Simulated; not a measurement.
## BN$_{2}$H$_{7}$S: geometry relaxation (part 2 of 2)

BN$_{2}$H$_{7}$S; RKS PBE0-D4/def2-SVP. The input holds or restrains some coordinates. It belongs to a series of runs on one base structure; here: pulled along the bonds that form and break, towards end B.

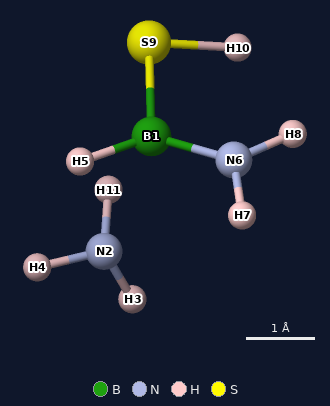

*The geometry at step 9 of the log (ball-and-stick view, seen at a tilt; atoms are numbered from 1 in the order of the input).*

### Trajectory as extended XYZ, continued
```
11
Properties=species:S:1:pos:R:3:forces:R:3 step=5 energy=-14591.95841
B    -0.1593    0.4895   -0.4227   -0.1130  -0.0349   0.6169
N    -0.0071   -0.0319    2.2463   -1.2287   2.6721  -1.3118
H    -0.8408   -0.4857    2.6289    1.3561  -0.7216   0.8393
H     0.9451    0.0924    2.6001   -0.6805  -1.2052   0.7948
H     0.9811    0.0366   -0.5218   -0.5245   0.2656   0.3004
N    -1.3859   -0.0693   -0.8818    0.0249   0.6228  -0.3902
H    -1.9509   -0.9089   -0.7475    0.7522   0.3091  -0.4129
H    -1.7801    0.7393   -1.3774   -1.0258  -1.0197   0.3298
S    -0.4509    2.3070    0.0223   -0.1640  -0.0521  -0.1835
H    -1.8298    2.1824    0.1930    1.0982   0.0521  -0.1519
H    -0.3490    0.9590    2.2326    0.5051  -0.8882  -0.4310
11
Properties=species:S:1:pos:R:3:forces:R:3 step=6 energy=-14592.67888
B    -0.1967    0.5350   -0.4404   -0.1918  -0.1503   0.1426
N    -0.0420    0.0142    2.2530   -0.4613   1.3907  -1.4971
H    -0.7409   -0.5259    2.7084   -0.3550  -0.6315   0.8013
H     0.8727   -0.0122    2.6516    0.5237  -0.2936   0.5926
H     0.9199    0.0689   -0.4761   -0.1746  -0.0071   0.1593
N    -1.3996   -0.0630   -0.9175    1.7560   1.9521   0.3179
H    -1.8238   -0.9366   -0.8409   -0.3051  -1.8276  -0.0814
H    -1.9480    0.6651   -1.3126   -1.2797   0.2456  -0.2311
S    -0.3786    2.3564   -0.0346   -0.5653  -0.4416  -0.1250
H    -1.7415    2.2122    0.1741    0.8282   0.3171  -0.1489
H    -0.3492    0.9960    2.2070    0.2249  -0.5537   0.0699
11
Properties=species:S:1:pos:R:3:forces:R:3 step=7 energy=-14592.99469
B    -0.1956    0.5671   -0.4410   -0.6760  -0.0497  -0.0524
N    -0.0781   -0.0127    2.2411   -0.3184   0.9767  -0.9035
H    -0.7882   -0.4565    2.8021   -0.0847  -0.1047   0.3754
H     0.8450   -0.1312    2.6270    0.2198  -0.0950   0.3344
H     0.9096    0.0953   -0.4696   -0.0057  -0.0554   0.0985
N    -1.3946   -0.0549   -0.8859    0.8798   1.1845   0.2640
H    -1.6709   -1.0143   -0.9439    0.2087  -0.4500  -0.1863
H    -2.0745    0.6295   -1.1775   -0.6441  -0.3348   0.0300
S    -0.3704    2.3936   -0.0528   -0.4118  -0.5082  -0.0746
H    -1.7348    2.2929    0.1175    0.6635   0.2424  -0.0951
H    -0.2752    1.0013    2.1548    0.1689  -0.8058   0.2096
11
Properties=species:S:1:pos:R:3:forces:R:3 step=8 energy=-14593.15701
B    -0.2139    0.5820   -0.4579   -0.6212   0.3314   0.0789
N    -0.0932   -0.0203    2.2216   -0.2511   0.5192  -0.2210
H    -0.7844   -0.4184    2.8527   -0.0800   0.1128   0.0302
H     0.8144   -0.1686    2.6477    0.1964   0.0817   0.0736
H     0.8801    0.0854   -0.4602   -0.0208  -0.0650  -0.0654
N    -1.4071   -0.0406   -0.8769   -0.2433  -0.2894  -0.3385
H    -1.5249   -1.0547   -1.0680    0.1742   1.2463   0.1474
H    -2.2217    0.5605   -1.0814    0.5308  -0.8793   0.2306
S    -0.3321    2.4063   -0.0494   -0.3086  -0.4814  -0.0491
H    -1.6947    2.3771    0.0996    0.4853   0.1734  -0.0914
H    -0.2501    1.0015    2.1442    0.1384  -0.7496   0.2048
11
Properties=species:S:1:pos:R:3:forces:R:3 step=9 energy=-14593.22955
B    -0.2686    0.5610   -0.4267   -0.3517   0.3664  -0.3604
N    -0.1299    0.0105    2.2686   -0.1580   0.4515   0.1309
H    -0.7226   -0.3393    3.0255    0.1087   0.1158  -0.1180
H     0.8323   -0.2334    2.5125   -0.1381   0.1425  -0.0348
H     0.8133    0.0373   -0.4041    0.0306  -0.0116   0.0277
N    -1.3807   -0.0382   -1.0521   -0.3239   0.2077   0.4455
H    -1.4647   -1.0428   -1.2131    0.0987   0.4679   0.0203
H    -2.2704    0.4743   -1.0864    0.4915  -0.5449  -0.0615
S    -0.3390    2.3745    0.0192   -0.1240  -0.4515  -0.0415
H    -1.6955    2.4600    0.0714    0.2239   0.0610  -0.0763
H    -0.2017    1.0462    2.2572    0.1422  -0.8049   0.0681
11
Properties=species:S:1:pos:R:3:forces:R:3 step=10 energy=-14593.26905
B    -0.2505    0.6467   -0.4420   -0.8048   0.0451  -0.2729
N    -0.1670   -0.0937    2.2134   -0.0027   0.5932   0.2345
H    -0.7769   -0.3411    2.9993    0.0944   0.1367  -0.2117
H     0.7844   -0.2989    2.5291   -0.1239   0.0847  -0.0861
H     0.8394    0.1420   -0.4350    0.0830   0.0316  -0.0390
N    -1.3821   -0.0578   -0.9219    0.0825   0.6302   0.2615
H    -1.3748   -1.0604   -1.0916    0.0674   0.3117   0.0710
H    -2.3177    0.3607   -0.9374    0.5400  -0.3372  -0.0172
S    -0.3084    2.4687   -0.0147   -0.1012  -0.7026  -0.1241
H    -1.6579    2.6049   -0.0222    0.1175   0.0211  -0.0372
H    -0.2161    0.9391    2.0948    0.0477  -0.8145   0.2213
11
Properties=species:S:1:pos:R:3:forces:R:3 step=11 energy=-14593.26750 accepted=F
B    -0.2852    0.6432   -0.4356    0.0717   1.0114   0.2678
N    -0.1596   -0.0751    2.2208    0.2028   0.7236   0.0039
H    -0.8232   -0.3111    2.9550   -0.0461  -0.0358   0.0705
H     0.7512   -0.4118    2.5300   -0.0031  -0.0487   0.0419
H     0.8210    0.2047   -0.5280    0.2405  -0.1940   0.1324
N    -1.3867   -0.0574   -0.8900   -0.3055  -0.3294  -0.2425
H    -1.3210   -1.0468   -1.0888    0.0168   0.0316  -0.0814
H    -2.3345    0.2875   -0.8925   -0.0687   0.0564   0.0891
S    -0.3526    2.4377    0.0940   -0.0192  -0.4509  -0.4169
H    -1.6505    2.6793   -0.2077    0.0347  -0.0416   0.1257
H    -0.0866    0.9600    2.2148   -0.1240  -0.7226   0.0093
11
Properties=species:S:1:pos:R:3:forces:R:3 step=12 energy=-14593.29961
B    -0.2725    0.6314   -0.4357   -0.2002   0.5853   0.0346
N    -0.1596   -0.0732    2.2223    0.0530   0.6341   0.1073
H    -0.7898   -0.3215    2.9856    0.0268   0.0110  -0.0350
H     0.7778   -0.3406    2.5258   -0.0609   0.0197  -0.0124
H     0.8257    0.1473   -0.4591    0.0861  -0.0335   0.0059
N    -1.3867   -0.0522   -0.9251   -0.0922   0.0383   0.0233
H    -1.3507   -1.0426   -1.1336    0.0188   0.1036   0.0116
H    -2.3263    0.3289   -0.9157    0.1369  -0.0818  -0.0124
S    -0.3283    2.4404    0.0366    0.0223  -0.5560  -0.2138
H    -1.6611    2.6293   -0.0965    0.0217  -0.0091   0.0202
H    -0.1563    0.9630    2.1672   -0.0122  -0.7116   0.0706
11
Properties=species:S:1:pos:R:3:forces:R:3 step=13 energy=-14593.30207
B    -0.2821    0.6275   -0.4391    0.1076   0.5656   0.0492
N    -0.1350   -0.0725    2.2195   -0.0383   0.6599   0.0634
H    -0.8003   -0.3500    2.9404    0.0006  -0.0014   0.0009
H     0.7909   -0.2965    2.5825    0.0025  -0.0020  -0.0053
H     0.8200    0.1341   -0.4722   -0.0834   0.0456  -0.0031
N    -1.3984   -0.0541   -0.9190   -0.0210  -0.0035   0.0134
H    -1.3512   -1.0393   -1.1389    0.0036  -0.0066  -0.0085
H    -2.3376    0.3185   -0.9218   -0.0048   0.0095   0.0027
S    -0.3118    2.4385    0.0258   -0.0006  -0.5622  -0.1784
H    -1.6454    2.6415   -0.0689    0.0041  -0.0083   0.0013
H    -0.1766    0.9626    2.1634    0.0297  -0.6967   0.0644
```

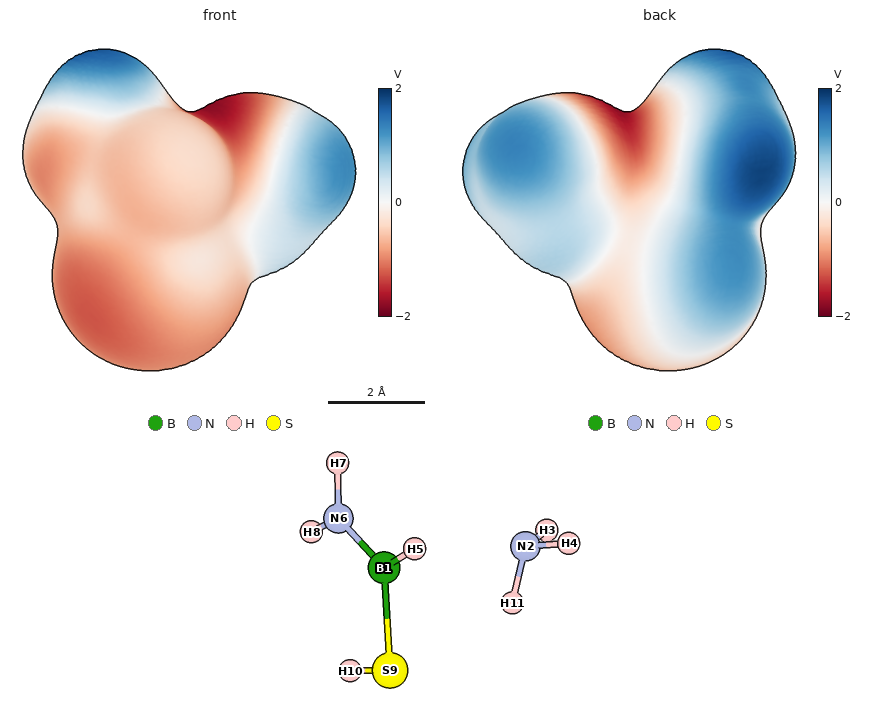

*The molecular electrostatic potential painted on the density surface at 0.002 e/bohr³, seen face on and from behind; the colour scale runs from red (negative) to blue (positive). The bare structure is drawn below in the same view.*

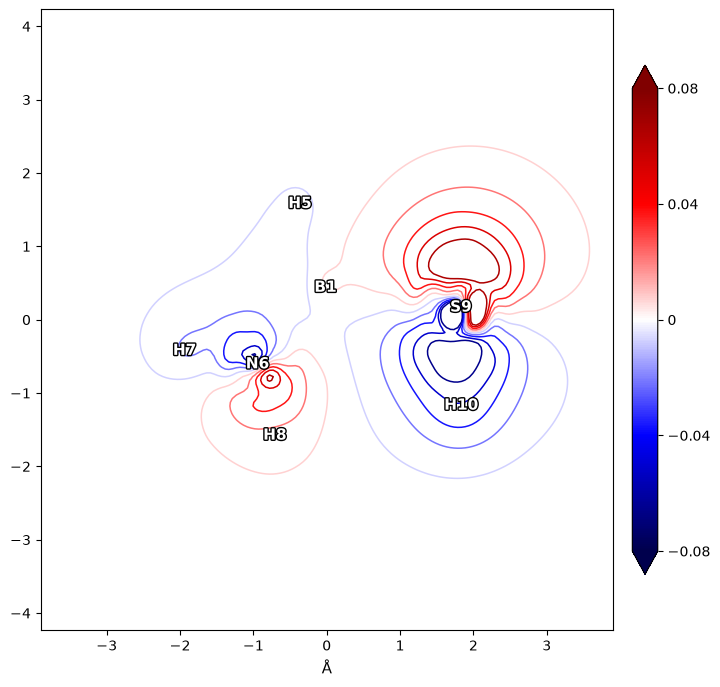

*The HOMO on the plane of atoms N6, B1 and S9 (values in Å⁻³ᐟ²; the overall sign is arbitrary).*

Its energy is −6.77 eV.

The run was set up as follows.

### Input
```yaml
crystal:
  periodic: [false, false, false]
  atoms:
    - { symbol: B, position_ang: [0.0, 0.0, 0.0] }
    - { symbol: "N", position_ang: [0.0, 0.0, 1.9] }
    - { symbol: H, position_ang: [-0.877, -0.2713, 2.43] }
    - { symbol: H, position_ang: [0.877, 0.2713, 2.43] }
    - { symbol: H, position_ang: [1.0305, 0.0, -0.595] }
    - { symbol: "N", position_ang: [-1.3423, 0.0, -0.775] }
    - { symbol: H, position_ang: [-2.0112, -0.8164, -0.6764] }
    - { symbol: H, position_ang: [-1.5914, 0.8164, -1.4036] }
    - { symbol: S, position_ang: [-0.6372, 1.9782, 0.6906] }
    - { symbol: H, position_ang: [-1.9264, 2.2463, 0.2151] }
    - { symbol: H, position_ang: [-0.3497, 1.0857, 1.7562] }
basis:
  gaussian: { orbitals: def2-SVP }
hamiltonian:
  xc: pbe0
  dispersion: d4
relax:
  f_tol: 0.15
  max_steps: 25
  restrain:
    - { distance: [0, 8], at: 1.89, k: 30.0 }
    - { distance: [10, 1], at: 1.06, k: 30.0 }
    - { distance: [0, 1], at: 2.75, k: 30.0 }
    - { distance: [10, 8], at: 2.6, k: 30.0 }
output:
  orbitals: {}
```

Launched with:
```bash
dft run input.yaml --threads 2 --pin off --max-ram 3072MiB --backend cpu --events-out ev --progress --plain --runs-dir out
```

### Results in brief

- outcome: converged under the restraints of the input
- total energy: −14593.3021 eV
- mean-field energy: −14593.1462 eV
- largest force (length of the vector) at the end, held atoms and coordinates included: 0.700 eV/Å
- hardware: 2 threads of Arm Neoverse N1, 24 GiB of memory available, shared host
- wall time: 49 s (CPU time 95 s)
- peak memory: 0.19 GiB
